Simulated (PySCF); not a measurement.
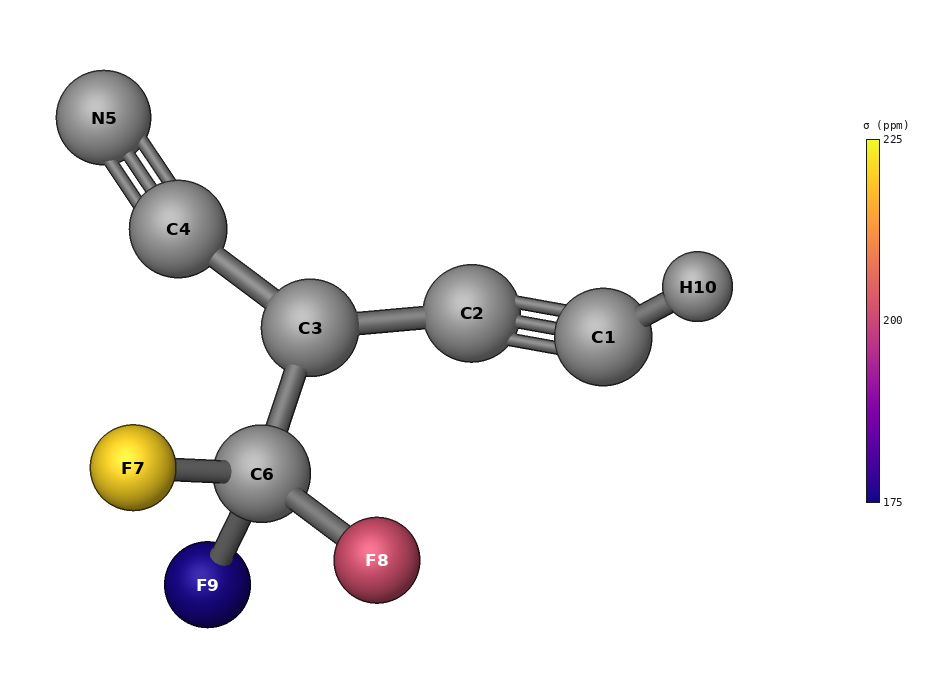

Atoms are coloured by their isotropic NMR shieldings (F only, the others grey). Charge −1, singlet. Geometry: a frame of a GFN2-xTB molecular-dynamics simulation, not a minimum. Properties computed with GIAO PBE0/pcSseg-1 NMR shielding, non-relativistic, gas phase (PySCF 2.14.0).

Give the isotropic NMR shieldings of the F atoms atom by atom.

```
atom  σ (ppm)
  F7    220.5
  F8    201.9
  F9    175.9
```

Timing: the PBE0/pcSseg-1 NMR shielding run behind this (10 atoms in its input) took 41 s of wall time on one thread (processor not recorded).
